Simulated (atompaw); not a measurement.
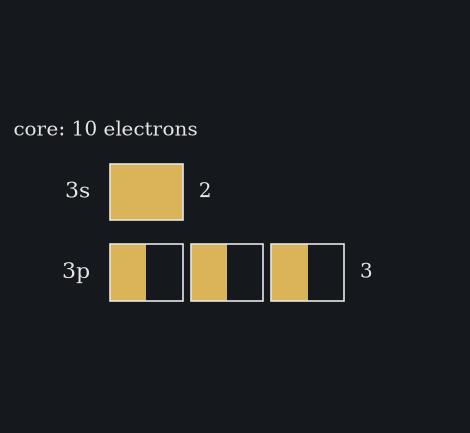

**Figure 1.** The valence shells of the reference configuration: a box for each of the 2l + 1 orbitals, shaded by the share of the shell that is filled, with the electron count at the right.

# P: pseudopotential generation

System: phosphorus (P, Z = 15), core [Ne], reference valence 3s2 3p3, valence charge 5.
Method: PAW (atompaw) potential, PBE, scalar-relativistic, made with atompaw 4.2.0.5.

Summary:

- outcome: generated, with a ghost state
- cutoffs needed: 30 Ry and 35 Ry (the cutoffs, on a coarse ladder, from which the occupation-weighted sum of valence levels, in a spherical-Bessel basis at the reference potential, stays within 10 and 1 mRy of its value at 400 Ry); ghost states and empty shells don't enter this sum
- ghost test: ghost state below the valence levels: s at -29.1 eV (spherical-Bessel basis up to 400 Ry, 20 bohr box)
- lowest eigenvalue of the overlap operator S in a Bessel basis (separate test): 0.74 (p channel)
- overlap eigenvalues printed by atompaw (projector basis): 0.00634, 0.147, 6.95, 79.8
- share of each valence orbital outside the PAW sphere: 3s 41 %, 3p 60 %
- range over which the phases arctan(r u′/u) at the test radius agree within 0.05 rad (a looser test near the poles than one of phase shifts): s: from about -2.1 Ry upwards; p: over the whole range computed
- valence energy, all-electron and PAW: −55.1406 and −55.1407 Ry
- hardware: 1 CPU thread, shared host
- wall time: 3.3 s

Notes:

The potential has a bound ghost state, so it can't be used as it stands.

Input:
```
P 15
GGA-PBE scalarrelativistic loggrid 1500 logderivrange -3 5 201
3 3 0 0 0 0
3 1 3
0 0 0
c
c
v
c
v
1
1.95 1.55 1.90 1.05
y
0.55
n
y
2.52
n
custom polynom gramschmidtortho sinc
2 -0.5 troulliermartins
1.35
1.35
1.95
1.95
```

The lines that ask for output files, and the closing END, are left off the end of the input.

Launched with:
```bash
atompaw < P.input > P.log
```

The program's output:
```
 Completed calculations for P (AE)

 Exchange-correlation type: GGA, Perdew-Burke-Ernzerhof

 Radial integration grid is logarithmic
 r0 =   5.3031253E-04 h =   7.9546880E-03   n =      1500 rmax =   8.0000000E+01

 Scalar relativistic calculation

 AEatom converged in  32 iterations
   nz     =  15.00
   delta  =       8.970348567620E-17

 All Electron Orbital energies:
  n  l      occupancy      energy
  1  0      2.0000000E+00 -1.5318380E+02
  2  0      2.0000000E+00 -1.2788127E+01
  3  0      2.0000000E+00 -1.0267284E+00
  2  1      6.0000000E+00 -9.1500967E+00
  3  1      3.0000000E+00 -4.0474358E-01

 Total energy
   Total                    :     -683.80432759913162

 ---
 Completed calculations for P (SC)

 Exchange-correlation type: GGA, Perdew-Burke-Ernzerhof

 Radial integration grid is logarithmic
 r0 =   5.3031253E-04 h =   7.9546880E-03   n =      1500 rmax =   8.0000000E+01

 Scalar relativistic calculation

 SCatom converged in   1 iterations
   nz     =  15.00
   delta  =       4.189078590474E-17

 Valence Electron Orbital energies:
  n  l      occupancy      energy
   3  0      2.0000000E+00 -1.0267284E+00
   3  1      3.0000000E+00 -4.0474358E-01

 Total energy
   Total                    :     -683.80432760087933
   Valence                  :      -55.14064072563057

 PAW parameters:
       lmax =            1
         rc =    1.9637946544945331
        irc =         1034
   rc_shape =    1.5591216668406103
    rc_vloc =    1.9022761960382668
    rc_core =    1.0556754260300922
   Vloc: Norm-conserving Troullier-Martins with l= 2;e=  -5.0000E-01
   Projector type: polynomial pseudization + Gram-Schmidt ortho.
   Sinc^2 compensation charge shape zeroed at   1.5591E+00

 Number of basis functions     4
 No.   n  nodes  l      Energy         Cp coeff         Occ
  1    3    2    0   -0.1026728E+01  0.1000000E+01  0.2000000E+01
  2  999    3    0    0.5500000E+00 -0.2622262E-02  0.0000000E+00
  3    3    1    1   -0.4047436E+00  0.1000000E+01  0.3000000E+01
  4  999    2    1    0.2520000E+01  0.1887213E-01  0.0000000E+00

 Eigenvalues of overlap operator (in the basis of projectors):
    1        6.33913129E-03
    2        1.46943358E-01
    3        6.94602912E+00
    4        7.97615012E+01

 Orbital leakage outside PAW augmentation regions
   orb  is_core?  %out_of_sphere
   1 0    T          -0.00
   2 0    T           0.01
   3 0    F          40.55
   2 1    T           0.02
   3 1    F          60.07

 Summary of PAW energies
   Total valence energy     :    -55.14065443358518
   Smooth energy            :      9.72078125184181
   One center               :    -64.86143568542698
   Smooth kinetic           :      5.01369346446661
   Vloc energy              :     -0.65890355135857
   Smooth exch-corr         :     -5.86906013601588
   One-center xc            :    -40.11560673709644
```

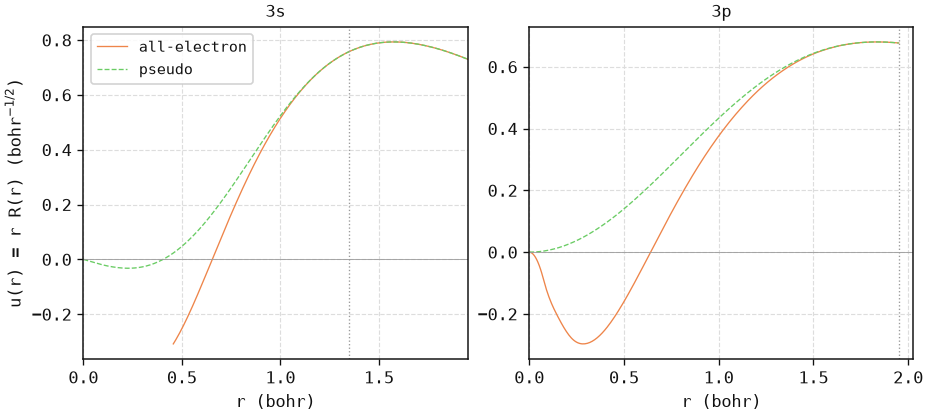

**Figure 2.** Pseudo-waves (dashed) against the all-electron radial functions (solid). Dotted lines mark the matching radii. The innermost oscillations of some all-electron curves aren't drawn. Pseudo-waves: 3s has a node at about 0.4 bohr; 3p has no node. The node in 3s is a flaw: the lowest valence state of a channel should be nodeless.

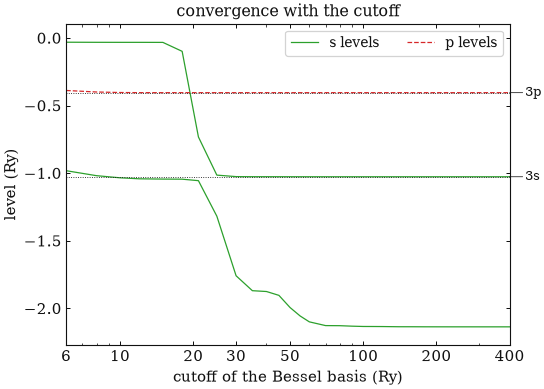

**Figure 3.** The pseudo-atom Hamiltonian at the reference potential is diagonalised in spherical Bessel functions (20 bohr box) up to the cutoff. Curves: the lowest levels of each channel that holds a bound state. Dotted lines: the all-electron valence levels.

- Ghost states: ghost state below the valence levels: s at -29.1 eV. A ghost is a state of the pseudo-atom that lies below a valence level of its channel, or is bound in a channel without one, and matches no all-electron valence level; bound levels above the valence ones can be real empty states. In Ry: s -2.14.
- Onset of the ghost: the lowest s curve lies clearly below the lowest valence level of its channel from about 25 Ry on and ends at -2.14 Ry.
- All-electron valence levels: 3s: -1.03 Ry; 3p: -0.40 Ry.

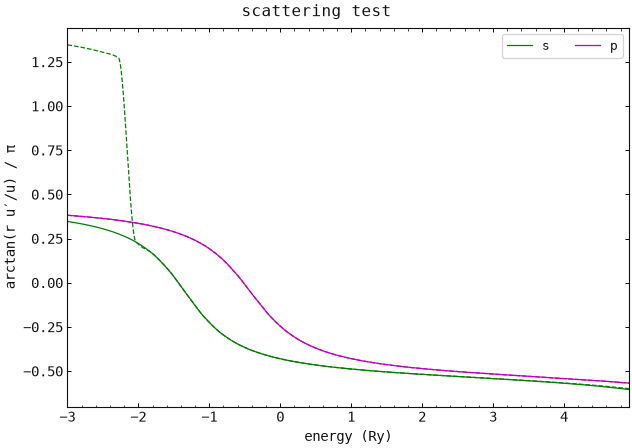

**Figure 4.** Unwrapped phase arctan(r u′/u) in units of π against energy, all-electron (solid) and pseudo (dashed); the pseudo phase is matched to the all-electron one at the reference energy. Here u = r R(r). A near-vertical step is a level narrower than the spacing of the points behind the curves.

- Range over which the phases agree within 0.05 rad: s: from about -2.1 Ry upwards; p: over the whole range drawn.
- Ghost states: Going away from the reference energies, the phases part by more than π/2 in: s at about -2.2 Ry (below its reference energy, pseudo phase higher, at the flagged ghost). Such a step is either a state that only one of the two atoms has or an ordinary level shifted in energy. The separate test gives: ghost state below the valence levels: s at -29.1 eV.
